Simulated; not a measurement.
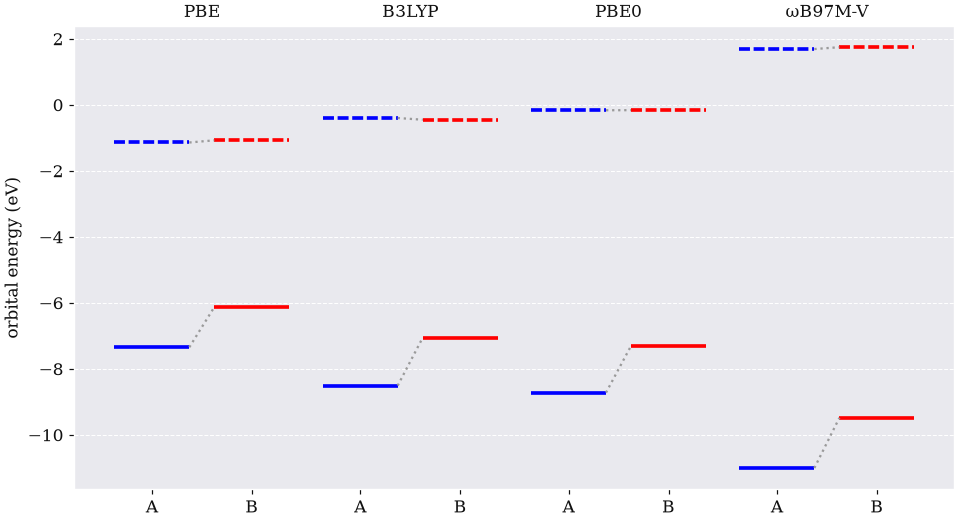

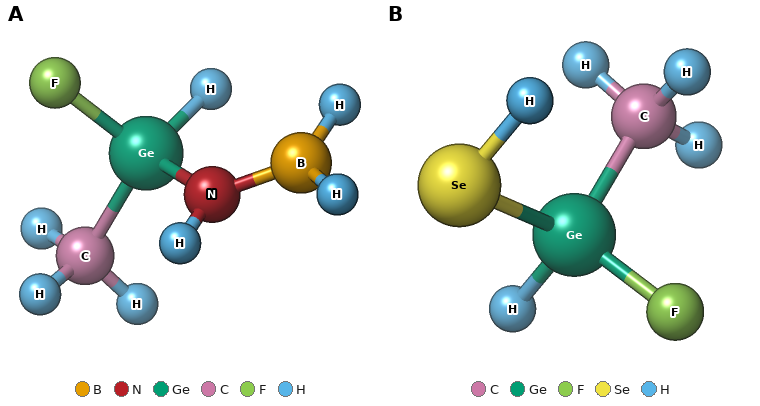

One change: A, CH₇BFGeN (SMILES B[NH][Ge@@H]([CH3])[F]), becomes B, CH₅FGeSe (SMILES [CH3][Ge@@H]([F])[SeH]). BNH₃ (bound through N) on Ge is replaced by SeH. HOMO (solid) and LUMO (dashed) computed in def2-TZVPP at PBE0-D4/def2-TZVP geometries, both minima by their frequencies, gas phase. Empty levels above zero depend strongly on the basis.

Question: What does the change do to HOMO and LUMO?

Answer: PBE: the HOMO rises by 1.22 eV, the LUMO rises by 0.07 eV, and the separation goes from 6.20 to 5.05 eV. B3LYP: the HOMO rises by 1.45 eV, the LUMO falls by 0.05 eV, and the separation goes from 8.11 to 6.61 eV. PBE0: the HOMO rises by 1.42 eV, the LUMO hardly moves, and the separation goes from 8.56 to 7.14 eV. ωB97M-V: the HOMO rises by 1.52 eV, the LUMO rises by 0.06 eV, and the separation goes from 12.70 to 11.23 eV.

Question: Do the functionals agree on the effect?

Answer: They agree on the larger shifts, and differ in sign only where the shift is under 0.1 eV; the HOMO shift lies between 1.22 and 1.52 eV and the LUMO shift between −0.05 and 0.07 eV, while the separations themselves differ by up to 6.5 eV between functionals.

Caveats: one conformer of each flexible molecule.
